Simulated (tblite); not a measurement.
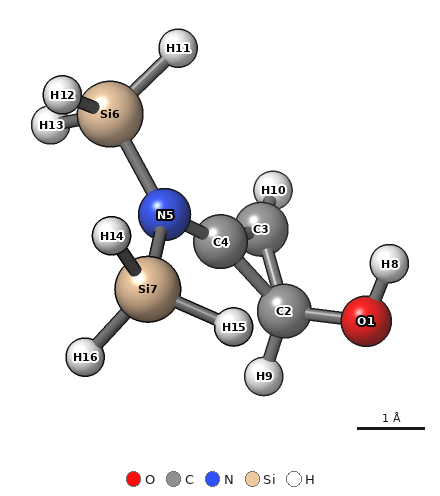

Figure 1. The input geometry (ball-and-stick view, seen at a tilt; atoms are numbered from 1 in the order of the input).

# C₃H₉NOSi₂: relaxed scan

The run: relaxed scan of C₃H₉NOSi₂, SMILES O[C@@H]1C=C1N([SiH3])[SiH3]. Method and program: GFN2-xTB relaxed scan under a harmonic restraint, gas phase (tblite 0.8.0).

The input
```
{"job": {"xc": "GFN2-xTB", "basis": "xTB", "coordinate": [["t", [2, 3, 4, 5], 0.25], ["t", [2, 3, 4, 6], 0.25], ["t", [1, 3, 4, 5], 0.25], ["t", [1, 3, 4, 6], 0.25]], "kind": "drive"}, "charge": 0, "multiplicity": 1}
O      2.744393     0.794704    -0.242357
C      1.955702    -0.376138    -0.306261
C      1.126101    -0.709381    -1.499657
C      0.478270    -0.312379    -0.426967
N     -0.668504     0.021843     0.210111
Si    -2.145673    -0.169146    -0.716879
Si    -0.503047     0.442738     1.909207
H      2.373128     1.451293    -0.841766
H      2.460717    -1.130205     0.289621
H      1.125016    -1.029076    -2.512347
H     -1.970779     0.577582    -1.962974
H     -3.202394     0.386981     0.119137
H     -2.351734    -1.593007    -0.988654
H     -1.726445     1.171821     2.231325
H      0.689746     1.272425     2.034249
H     -0.392096    -0.791111     2.692802
```

The first line tells a small driver script what to run in tblite; the rest is the geometry in Å.

Command:
```bash
OMP_NUM_THREADS=1 python <driver script> task.json out
```

Log
```
point  coordinate     E/eV
  0    102.700     -583.04980
  1    117.500     -583.00380
  2    132.500     -582.94211
  3    147.600     -582.87952
  4    162.700     -582.82791
  5    178.000     -582.80426
  6    193.300     -582.81808
  7    208.600     -582.86487
  8    223.600     -582.92951
  9    238.600     -582.99358
 10    253.400     -583.03995
 11    268.100     -583.06045
```

Results in brief

```csv
quantity,value
outcome,converged
hardware,"1 CPU thread, shared host"
wall time,4.5 s
peak memory,0.18 GiB
```

Hardware used: one thread of Arm Neoverse V1. The machine was shared with other jobs.
